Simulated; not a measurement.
# Nb3H2: one candidate structure, part 2 of 3

Where does Nb3H2 go from the start given, corundum type (R-3c, No. 167)?

DFT PBE, scalar-relativistic, plane waves, PAW. The steps go on from the part before.

### Step 3. A loose first relaxation

File input.yaml:

```yaml
crystal:
  lattice:
    - [2.6818108738, 1.5483442299, 4.8812985195]
    - [-2.6818108738, 1.5483442299, 4.8812985195]
    - [0.0, -3.0966884599, 4.8812985195]
  atoms:
    - { symbol: Nb, position: [0.05625, 0.44375, 0.75] }
    - { symbol: Nb, position: [0.75, 0.05625, 0.44375] }
    - { symbol: Nb, position: [0.44375, 0.75, 0.05625] }
    - { symbol: Nb, position: [0.94375, 0.55625, 0.25] }
    - { symbol: Nb, position: [0.25, 0.94375, 0.55625] }
    - { symbol: Nb, position: [0.55625, 0.25, 0.94375] }
    - { symbol: H, position: [0.85218, 0.85218, 0.85218] }
    - { symbol: H, position: [0.64782, 0.64782, 0.64782] }
    - { symbol: H, position: [0.14782, 0.14782, 0.14782] }
    - { symbol: H, position: [0.35218, 0.35218, 0.35218] }
basis:
  ecutwfc: 420
kpoints:
  mp_grid: { grid: [6, 6, 6] }
hamiltonian:
  xc: pbe
scf:
  occupations: { method: gaussian, width: 0.1 }
  lower_state_search: "off"
output:
  forces: true
  stress: true
  eigenvalues: true
relax:
  adjacent_minimum: "off"
  f_tol: 0.04
  max_steps: 70
  cell: { stress_tol: 0.4 }
```

The run is started by

```bash
$ dft run input.yaml --threads 1 --pin off --max-ram 2560MiB --backend cpu --events-out ev --progress --plain --runs-dir out
```

Log:

```text
Warning: RAYON_NUM_THREADS=1 ignored (pool sized by the plan → 1); use --threads N
Engine: dft, x86_64-unknown-linux-gnu
Pseudopotentials: kind: paw
Pseudopotential: Nb, paw, valence charge 13, recommended cutoff 420 eV (normal), Nb.paw
Pseudopotential: H, paw, valence charge 1, recommended cutoff 420 eV (normal), H.paw
Functional definition: PBE
  parameter kappa = 0.804
  parameter beta = 0.06672455060314922
  exchange = pbe_x(kappa = kappa, mu = beta*pi^2/3)
  correlation = pbe_c(beta = beta)
Crystal: 10 atoms, lattice volume = 121.614 Å³
Basis set: ecut = 420 eV, 2363 PW (Γ), exchange–correlation on 80×80×80 points (8 copies of the dense FFT grid, shifted against one another)
Bands: 51, of which v1, the nominal top of the filled ones, is band 41 counted from 1 (40 counted from 0)
Symmetry: 12 space group operations
Space group: R-3c (ITA 167), of the structure as read, at distance tolerance 5.0e-5 Å
k-points: 32 of 216
Non-local potential: Nb, projectors of the file, l = 0: 3, l = 1: 2, l = 2: 2, l = 3: 1
Non-local potential: H, projectors of the file, l = 0: 2, l = 1: 1
PAW form: soft (Blöchl's): semilocal exchange-correlation on the pseudo side does not see the compensation charge
PAW one-centre angular grid: Nb, 590 points (default); XC on 64 Gauss nodes
PAW one-centre angular grid: H, 110 points (default); XC on 64 Gauss nodes
Initial density: superposition of atomic densities (neutral atoms: chi_scale 0, normalization atom), corrected by the library's trained network
Initial wavefunctions: pseudopotential atomic-orbital guess
Functional: x = pbe(κ = 0.804, μ = 0.2195149727645171), c = pbe(β = 0.06672455060314922)
SCF iter   1: F=—  HF=-27376.265268 eV  |F-HF|=—  |Δ(HF+E_count)|=         —  Δρ=6.39e-3  dr2=5.17e-2  ethr=1.77e-3  ⟨swp⟩=5.6  Hψ=6186  notcnv=0
preconditioner: auto → Kerker (q_TF=auto, 2.555 Å⁻¹)  [metal: Δε(μ)=0.014 eV  Ē_g=4.303 eV  σ=0.100 eV  W_gap=0.08  n_scr=32 (ndim 8)  ℏωp=19.6 eV  f_vac=0.000  D(μ)=9.23/eV (n_scr^D=118)]
SCF iter   2: F=—  HF=-27376.257970 eV  |F-HF|=—  |Δ(HF+E_count)|=   7.30e-3  Δρ=3.61e-3  dr2=1.67e-2  ethr=6.30e-5  ⟨swp⟩=1.1  Hψ=1891  notcnv=0
SCF iter   3: F=—  HF=-27376.255197 eV  |F-HF|=—  |Δ(HF+E_count)|=   2.77e-3  Δρ=5.76e-4  dr2=4.90e-4  ethr=2.04e-5  ⟨swp⟩=2.0  Hψ=2041  notcnv=0
SCF iter   4: F=—  HF=-27376.255070 eV  |F-HF|=—  |Δ(HF+E_count)|=   1.26e-4  Δρ=1.25e-4  dr2=1.87e-5  ethr=5.98e-7  ⟨swp⟩=2.0  Hψ=1988  notcnv=0
SCF iter   5: F=—  HF=-27376.255063 eV  |F-HF|=—  |Δ(HF+E_count)|=   6.92e-6  Δρ=3.93e-5  dr2=1.79e-6  ethr=2.28e-8  ⟨swp⟩=2.9  Hψ=3008  notcnv=0
SCF iter   6: F=-27376.255063 eV  HF=-27376.255063 eV  |F-HF|=6.42e-9  |Δ(HF+E_count)|=   2.25e-7  Δρ=7.35e-6  dr2=6.54e-8  ethr=1.22e-10  ⟨swp⟩=7.3  Hψ=6578  notcnv=0
SCF 1 converged in 6 iterations: F = -27376.255063 eV  dr2 = 6.54e-8
relax step   1: F+E_penalty+E_count = -27376.25506318 eV  Δ(F+E_penalty+E_count) = +0.000e0 eV  max|allowed force component| = 4.024e-1 eV/Å  Δτ_max = 0.0000 Å  P = -0.578 GPa  Ω = 121.614 Å³  (6 SCF iters, dr2 threshold 1.00e-7 eV, accepted)
Crystal: 10 atoms, lattice volume = 119.038 Å³
Basis set: ecut = 420 eV, 2321 PW (Γ), exchange–correlation on 80×80×80 points (8 copies of the dense FFT grid, shifted against one another)
Initial density: handed on by an earlier stage of this run
Initial wavefunctions: those handed on with the density
iter 1 solved again at ethr=1.53e-4 eV; its pass at ethr=3.10e-3 eV (dr2=1.26e-1 eV) is discarded
SCF iter   1: F=—  HF=-27376.885755 eV  |F-HF|=—  |Δ(HF+E_count)|=         —  Δρ=1.43e-2  dr2=1.26e-1  ethr=1.53e-4  ⟨swp⟩=1.0  Hψ=9405  notcnv=0
preconditioner: auto → Kerker (q_TF=auto, 2.564 Å⁻¹)  [metal: Δε(μ)=0.007 eV  Ē_g=4.411 eV  σ=0.100 eV  W_gap=0.04  n_scr=34 (ndim 8)  ℏωp=19.8 eV  f_vac=0.000  D(μ)=10.19/eV (n_scr^D=120)]
SCF iter   2: F=—  HF=-27376.875989 eV  |F-HF|=—  |Δ(HF+E_count)|=   9.77e-3  Δρ=8.52e-3  dr2=4.80e-2  ethr=1.53e-4  ⟨swp⟩=1.0  Hψ=1632  notcnv=0
SCF iter   3: F=—  HF=-27376.870678 eV  |F-HF|=—  |Δ(HF+E_count)|=   5.31e-3  Δρ=7.88e-4  dr2=5.83e-4  ethr=5.86e-5  ⟨swp⟩=2.4  Hψ=2092  notcnv=0
SCF iter   4: F=—  HF=-27376.870656 eV  |F-HF|=—  |Δ(HF+E_count)|=   2.18e-5  Δρ=1.20e-4  dr2=1.65e-5  ethr=7.11e-7  ⟨swp⟩=2.1  Hψ=2206  notcnv=0
SCF iter   5: F=—  HF=-27376.870654 eV  |F-HF|=—  |Δ(HF+E_count)|=   1.79e-6  Δρ=2.91e-5  dr2=1.00e-6  ethr=2.01e-8  ⟨swp⟩=2.0  Hψ=2034  notcnv=0
SCF iter   6: F=-27376.870654 eV  HF=-27376.870654 eV  |F-HF|=8.30e-9  |Δ(HF+E_count)|=   9.35e-8  Δρ=6.54e-6  dr2=4.34e-8  ethr=1.22e-9  ⟨swp⟩=6.0  Hψ=5914  notcnv=0
SCF 2 converged in 6 iterations: F = -27376.870654 eV  dr2 = 4.34e-8
relax step   2: F+E_penalty+E_count = -27376.87065388 eV  Δ(F+E_penalty+E_count) = -6.156e-1 eV  max|allowed force component| = 3.732e-1 eV/Å  Δτ_max = 0.1346 Å  P = +1.613 GPa  Ω = 119.038 Å³  energy of the carried Pulay correction = +1.437e-3 eV  (6 SCF iters, dr2 threshold 1.00e-6 eV, accepted)
Crystal: 10 atoms, lattice volume = 121.856 Å³
Basis set: ecut = 420 eV, 2387 PW (Γ), exchange–correlation on 80×80×80 points (8 copies of the dense FFT grid, shifted against one another)
iter 1 solved again at ethr=2.18e-4 eV; its pass at ethr=3.10e-3 eV (dr2=1.79e-1 eV) is discarded
SCF iter   1: F=—  HF=-27377.194803 eV  |F-HF|=—  |Δ(HF+E_count)|=         —  Δρ=1.63e-2  dr2=1.79e-1  ethr=2.18e-4  ⟨swp⟩=1.0  Hψ=9031  notcnv=0
preconditioner: auto → Kerker (q_TF=auto, 2.554 Å⁻¹)  [metal: Δε(μ)=0.017 eV  Ē_g=4.310 eV  σ=0.100 eV  W_gap=0.10  n_scr=34 (ndim 8)  ℏωp=19.6 eV  f_vac=0.000  D(μ)=7.94/eV (n_scr^D=88)]
SCF iter   2: F=—  HF=-27377.183037 eV  |F-HF|=—  |Δ(HF+E_count)|=   1.18e-2  Δρ=9.69e-3  dr2=6.82e-2  ethr=2.18e-4  ⟨swp⟩=1.0  Hψ=1632  notcnv=0
SCF iter   3: F=—  HF=-27377.176542 eV  |F-HF|=—  |Δ(HF+E_count)|=   6.50e-3  Δρ=8.85e-4  dr2=6.94e-4  ethr=8.32e-5  ⟨swp⟩=2.1  Hψ=2125  notcnv=0
SCF iter   4: F=—  HF=-27377.176549 eV  |F-HF|=—  |Δ(HF+E_count)|=   6.95e-6  Δρ=1.46e-4  dr2=1.92e-5  ethr=8.46e-7  ⟨swp⟩=2.4  Hψ=2627  notcnv=0
SCF iter   5: F=—  HF=-27377.176548 eV  |F-HF|=—  |Δ(HF+E_count)|=   7.66e-7  Δρ=2.86e-5  dr2=1.06e-6  ethr=2.34e-8  ⟨swp⟩=2.0  Hψ=2025  notcnv=0
SCF iter   6: F=-27377.176548 eV  HF=-27377.176548 eV  |F-HF|=7.63e-9  |Δ(HF+E_count)|=   1.20e-7  Δρ=6.05e-6  dr2=3.99e-8  ethr=1.22e-9  ⟨swp⟩=6.4  Hψ=6020  notcnv=0
SCF 3 converged in 6 iterations: F = -27377.176548 eV  dr2 = 3.99e-8
relax step   3: F+E_penalty+E_count = -27377.17654780 eV  Δ(F+E_penalty+E_count) = -3.059e-1 eV  max|allowed force component| = 1.866e-1 eV/Å  Δτ_max = 0.0935 Å  P = -3.741 GPa  Ω = 121.856 Å³  energy of the carried Pulay correction = -1.336e-4 eV  (6 SCF iters, dr2 threshold 1.00e-6 eV, accepted)
[... 12 lines left out ...]
relax step   4: F+E_penalty+E_count = -27376.78811730 eV  Δ(F+E_penalty+E_count) = +3.884e-1 eV  max|allowed force component| = 1.104e0 eV/Å  Δτ_max = 0.1772 Å  P = +9.384 GPa  Ω = 113.670 Å³  energy of the carried Pulay correction = +4.533e-3 eV  (6 SCF iters, dr2 threshold 1.00e-6 eV, rejected (line search))
[... 12 lines left out ...]
relax step   5: F+E_penalty+E_count = -27377.24576856 eV  Δ(F+E_penalty+E_count) = -6.922e-2 eV  max|allowed force component| = 9.678e-2 eV/Å  Δτ_max = 0.0631 Å  P = +1.173 GPa  Ω = 118.270 Å³  energy of the carried Pulay correction = +1.871e-3 eV  (7 SCF iters, accepted)
[... 12 lines left out ...]
relax step   6: F+E_penalty+E_count = -27377.26111412 eV  Δ(F+E_penalty+E_count) = -1.535e-2 eV  max|allowed force component| = 1.991e-2 eV/Å  Δτ_max = 0.0356 Å  P = +0.152 GPa  Ω = 118.839 Å³  energy of the carried Pulay correction = +1.549e-3 eV  (6 SCF iters, dr2 threshold 1.00e-6 eV, accepted)
Basis set: ecut = 420 eV, 2351 PW (Γ), exchange–correlation on 90×90×90 points (8 copies of the dense FFT grid, shifted against one another)
Initial wavefunctions: pseudopotential atomic-orbital guess (no wavefunctions were taken with the density)
iter 1 solved again at ethr=3.40e-8 eV; its pass at ethr=3.10e-3 eV (dr2=2.79e-5 eV) is discarded
SCF iter   1: F=—  HF=-27377.261972 eV  |F-HF|=—  |Δ(HF+E_count)|=         —  Δρ=3.02e-4  dr2=8.58e-6  ethr=3.40e-8  ⟨swp⟩=3.2  Hψ=10380  notcnv=0
preconditioner: auto → Kerker (q_TF=auto, 2.565 Å⁻¹)  [metal: Δε(μ)=0.028 eV  Ē_g=4.421 eV  σ=0.100 eV  W_gap=0.15  n_scr=34 (ndim 8)  ℏωp=19.9 eV  f_vac=0.000  D(μ)=5.70/eV (n_scr^D=52)]
SCF iter   2: F=—  HF=-27377.262057 eV  |F-HF|=—  |Δ(HF+E_count)|=   8.47e-5  Δρ=1.59e-4  dr2=2.37e-6  ethr=1.05e-8  ⟨swp⟩=2.0  Hψ=1760  notcnv=0
SCF iter   3: F=—  HF=-27377.262045 eV  |F-HF|=—  |Δ(HF+E_count)|=   1.14e-5  Δρ=5.40e-6  dr2=7.19e-9  ethr=2.90e-9  ⟨swp⟩=2.1  Hψ=2251  notcnv=0
iter 4 did not close the SCF: its close was put off for the readings that it lacked (scf_convergence_deferred on its scf_iter line)
SCF iter   4: F=-27377.262045 eV  HF=-27377.262045 eV  |F-HF|=2.15e-10  |Δ(HF+E_count)|=   1.54e-8  Δρ=5.70e-7  dr2=1.74e-10  ethr=8.76e-12  ⟨swp⟩=2.1  Hψ=2927  notcnv=0
iter 5 did not close the SCF: its close was put off for the readings that it lacked (scf_convergence_deferred on its scf_iter line)
SCF iter   5: F=-27377.262045 eV  HF=-27377.262045 eV  |F-HF|=7.28e-12  |Δ(HF+E_count)|=  2.26e-10  Δρ=9.31e-8  dr2=1.02e-11  ethr=1.00e-12  ⟨swp⟩=1.0  Hψ=1632  notcnv=0
SCF iter   6: F=-27377.262045 eV  HF=-27377.262045 eV  |F-HF|=3.64e-12  |Δ(HF+E_count)|=  1.09e-11  Δρ=1.77e-8  dr2=4.06e-13  ethr=1.00e-12  ⟨swp⟩=1.3  Hψ=3488  notcnv=0
SCF 7 converged in 6 iterations: F = -27377.262045 eV  dr2 = 4.06e-13
relax step   7: F+E_penalty+E_count = -27377.26204520 eV  Δ(F+E_penalty+E_count) = -9.311e-4 eV  max|allowed force component| = 1.996e-2 eV/Å  Δτ_max = 0.0000 Å  P = +0.153 GPa  Ω = 118.839 Å³  stress off target by 2.78e-1 GPa  SCF on the basis re-selected at this cell (its energy is not comparable with the rows above)  (6 SCF iters)
basis re-selected at this cell: Δ(F+E_penalty+E_count) = -9.311e-4 eV, ΔP = +0.001 GPa vs the last step (what re-selecting the basis moved, of the pressure what is left beyond the Pulay correction that the steps carried, after the strain that the cell walked since its last selection, with what the two solves' SCF thresholds leave and, on support functions, any second-order correction that the steps lacked; it is no measure of the basis error at this ecutwfc). The dense FFT grid was sized anew with the basis: this SCF ran on 45×45×45 points, the steps before it on 40×40×40, so part of this shift can come from that change (see relax.cell in the input reference). This SCF's stress stands 2.78e-1 GPa from its target on what of the cell is left free (relax.cell.stress_tol is 4.00e-1 GPa) and its largest allowed force component is 2.00e-2 eV/Å (relax.f_tol is 4.00e-2 eV/Å): within both
SCF converged after 6 iterations
Free energy (F): -27377.262045 eV
Harris-Foulkes:  -27377.262045 eV  (|F-HF|=3.64e-12)
Internal energy: -27377.233527 eV  (E = F + TS)
E sigma→0 (E₀):  -27377.247786 eV
Entropy (-TS):   -0.028518 eV (-2.852 meV/atom)
Fermi energy:    16.907675 eV
--- Per-component energies (eV) ---
  E_band       = -470.352351
  E_kinetic    = 2422.921672
  E_local      = -4333.606233  (includes V_loc(G=0)·N_el)
  E_nonlocal   = 722.047060
  E_hartree    = 1345.658909
  E_xc         = -1090.814892
  E_vxc        = -1326.582738  (∫ρ·V_xc dr)
  E_paw        = -18441.524200  (= ΣΔE_a)
  E_vpaw       = -646.445602  (= ΣTr[D̂ρ^β])
  E_aug_tail   = -0.004324  (compensation charges beyond the density's cutoff)
  E_ewald      = -8001.911520
  E_smearing   = -0.028518  (= −TS)
  E_closure    = 0.000000  (closes the sum)
  Σ components = -27377.262045   (vs F -27377.262045, Δ=0.00e0)
--- Forces (eV/Å), atoms counted from 1 ---
  atom   1  Nb    -0.01996431     0.00000000     0.00000000
  atom   2  Nb     0.00998215    -0.01728960    -0.00000000
  atom   3  Nb     0.00998215     0.01728960     0.00000000
  atom   4  Nb     0.01996431    -0.00000000    -0.00000000
  atom   5  Nb    -0.00998215     0.01728960     0.00000000
  atom   6  Nb    -0.00998215    -0.01728960    -0.00000000
  atom   7  H     -0.00000000     0.00000000    -0.01111887
  atom   8  H      0.00000000    -0.00000000     0.01111887
  atom   9  H      0.00000000    -0.00000000     0.01111887
  atom  10  H     -0.00000000     0.00000000    -0.01111887
  max |Σ_I F_I| component: 8.75e-18 eV/Å
--- Stress (GPa, compression-positive) ---
        0.089967      -0.000000      -0.000000
       -0.000000       0.089967      -0.000000
       -0.000000      -0.000000       0.278094
  P = ⅓ Tr σ = 0.1527 GPa (1.527 kbar)
--- Band table (eV; the first three rows and the last of 32) ---
  k-point 0: bands = ["-37.8489", "-37.7419", "-37.6198", "-37.6198", "-37.6166", "-37.6166", "-14.3520", "-14.1363", "-14.1363", "-14.1359", "-14.0980", "-14.0980", "-14.0773", "-14.0555", "-13.9510", "-13.6652", "-13.6652", "-13.6155", "-13.6155", "-13.4951", "-13.3308", "-13.3308", "-13.2592", "-13.2592", "8.0043", "10.6078", "10.7462", "11.5751", "12.9269", "13.8515", "14.5528", "14.5528", "14.8512", "14.8512", "15.9989", "16.1814", "16.2035", "16.2035", "16.3562", "16.3562", "17.0150", "17.0150", "17.1146", "17.5395", "17.5395", "17.6193", "18.2443", "18.3394", "19.0754", "19.0754", "20.4371"]
  k-point 1: bands = ["-37.8324", "-37.7313", "-37.6343", "-37.6270", "-37.6202", "-37.6192", "-14.3284", "-14.2690", "-14.2561", "-14.2158", "-14.1773", "-13.9208", "-13.9016", "-13.8932", "-13.8246", "-13.7075", "-13.6629", "-13.6031", "-13.6015", "-13.5038", "-13.4203", "-13.3751", "-13.3393", "-13.2799", "8.2573", "10.5026", "10.5903", "11.3497", "13.2628", "13.5671", "14.5938", "14.8376", "14.9527", "15.4292", "15.4411", "15.6701", "15.9120", "16.0624", "16.0754", "16.7198", "16.7509", "17.2458", "17.2496", "17.3166", "17.7553", "18.0263", "18.3806", "18.6063", "18.6758", "18.8786", "19.7754"]
  k-point 2: bands = ["-37.7881", "-37.7044", "-37.6716", "-37.6375", "-37.6343", "-37.6303", "-14.3923", "-14.3698", "-14.2160", "-14.1584", "-14.1527", "-13.8645", "-13.7415", "-13.7326", "-13.7143", "-13.6734", "-13.6666", "-13.6116", "-13.6061", "-13.5789", "-13.5396", "-13.5062", "-13.4126", "-13.3475", "8.9077", "10.2098", "10.3602", "10.8685", "13.4023", "14.0034", "14.4212", "14.6756", "14.7870", "14.8044", "15.3288", "15.5512", "16.0525", "16.2380", "16.3446", "16.6248", "16.7394", "17.0247", "17.0445", "17.8408", "18.0548", "18.5431", "18.6398", "18.7398", "18.8274", "19.0117", "19.4362"]
  k-point 31: bands = ["-37.7957", "-37.7957", "-37.6182", "-37.6182", "-37.6182", "-37.6182", "-14.1724", "-14.1724", "-14.0701", "-14.0701", "-14.0701", "-14.0701", "-13.9597", "-13.9597", "-13.9119", "-13.9119", "-13.6902", "-13.6902", "-13.6902", "-13.6902", "-13.2956", "-13.2956", "-13.2956", "-13.2956", "9.4522", "9.4522", "10.6028", "10.6028", "14.0631", "14.0631", "15.0037", "15.0037", "15.0037", "15.0037", "15.4781", "15.4781", "16.1421", "16.1421", "16.1421", "16.1421", "17.0838", "17.0838", "17.0838", "17.0838", "17.3041", "17.3041", "19.0816", "19.0816", "20.0830", "20.0830", "20.0830"]
--- Relaxed structure (6 steps of the walk, 5 accepted, 1 SCFs on fresh bases) ---
  F+E_penalty+E_count = -27377.26204520 eV   max|allowed force component| = 1.996e-2 eV/Å   (the final SCF, on the basis selected at the relaxed cell)
  cell:  # Å, volume = 118.8387 Å³
    - [2.545894519569529, 1.4698728861837889, 5.292812915107109]
    - [-2.545894519569529, 1.4698728861837889, 5.292812915107109]
    - [3.733770929493016e-34, -2.9397457724217926, 5.2928129150920515]
  atoms:
    - { symbol: Nb, position: [0.09058590822694523, 0.4094140917730547, 0.75] }
    - { symbol: Nb, position: [0.75, 0.09058590822694518, 0.40941409177305477] }
    - { symbol: Nb, position: [0.40941409177305466, 0.75, 0.09058590822694529] }
    - { symbol: Nb, position: [0.9094140917730547, 0.5905859082269452, 0.24999999999999994] }
    - { symbol: Nb, position: [0.24999999999999978, 0.9094140917730545, 0.590585908226945] }
    - { symbol: Nb, position: [0.5905859082269456, 0.2500000000000002, 0.909414091773055] }
    - { symbol: H, position: [0.8301346786798819, 0.8301346786798819, 0.830134678679882] }
    - { symbol: H, position: [0.6698653213201181, 0.6698653213201181, 0.6698653213201183] }
    - { symbol: H, position: [0.16986532132011817, 0.16986532132011817, 0.1698653213201182] }
    - { symbol: H, position: [0.33013467867988183, 0.33013467867988183, 0.3301346786798818] }
```

Wall time 76 s (1 thread of Intel Xeon Platinum 8375C at 2.90GHz (Ice Lake), shared host); peak memory 0.54 GiB.

Step by step:

```csv
step,E - E(step 1) (eV/cell),largest force component (eV/Å),pressure (GPa),volume (Å³)
1,0.0000,0.4024,-0.58,121.61
2,-0.6156,0.3732,1.61,119.04
3,-0.9215,0.1866,-3.74,121.86
4,-0.5331,1.1045,9.38,113.67
5,-0.9907,0.0968,1.17,118.27
6,-1.0061,0.0199,0.15,118.84
7,-1.0070,0.0200,0.15,118.84
```

Step 1 is the start. Step 7 repeats the geometry before it on a plane-wave basis chosen anew for that cell, so its energy need not be comparable with the rows above. Step 4 was tried and not accepted.

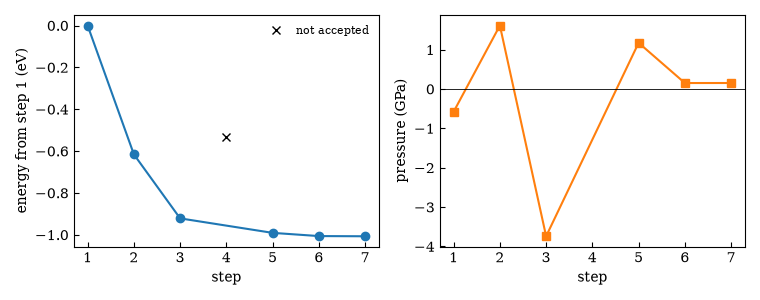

Energy and pressure along the relaxation.

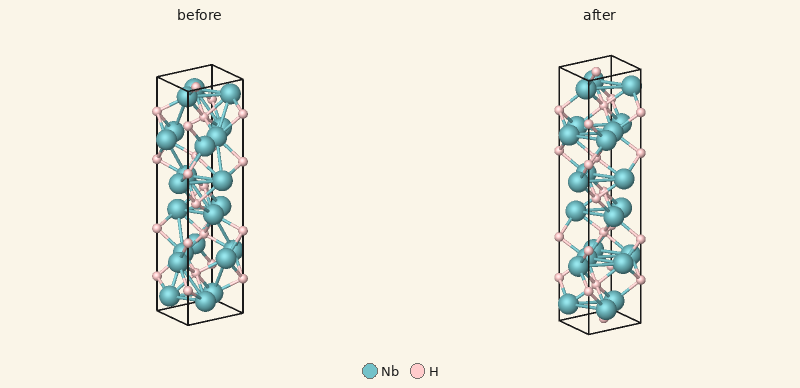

The structure before (left) and after (right) the relaxation, drawn at the same scale.

Lengths and angles in the start's conventional setting:

|  | before | after | change |
| --- | --- | --- | --- |
| a (Å) | 5.364 | 5.092 | -5.1 % |
| b (Å) | 5.364 | 5.092 | -5.1 % |
| c (Å) | 14.644 | 15.878 | +8.4 % |
| volume (Å³/atom) | 12.16 | 11.88 | -2.3 % |
| shortest distance (Å) | 2.090 | 2.151 | +2.9 % |
| space group (0.01 Å) | R-3c | R-3c | same |

Forces and stress were held to the start's 12 operations: a distortion of lower symmetry was not tested.

(Part 2 of 3 ends here.)
